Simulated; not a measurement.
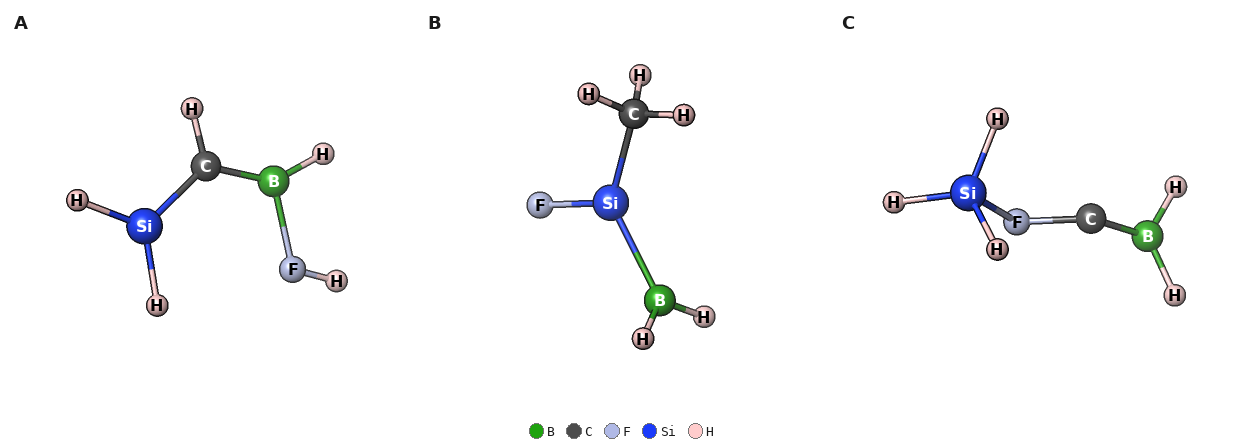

3 stationary structures of one formula. Charge +1, singlet. Geometries: PBE0-D4/def2-TZVP. Electronic energies: PBE0-D4/def2-TZVPP, without zero-point energy. No frequency run is at hand to confirm each as a minimum. Each is one conformer, not always the lowest.

Which structure is the most stable?

Answer. B is lowest; A lies 1.766 eV above it, C lies 5.861 eV above it.

Cost: 3 timed runs behind this (PBE0-D4/def2-TZVPP; inputs of 9 atoms) needed 4.2 to 4.7 s of wall time each, on 2 threads of Intel Xeon Platinum 8259CL. The hosts were shared with other jobs. The program was a development build.
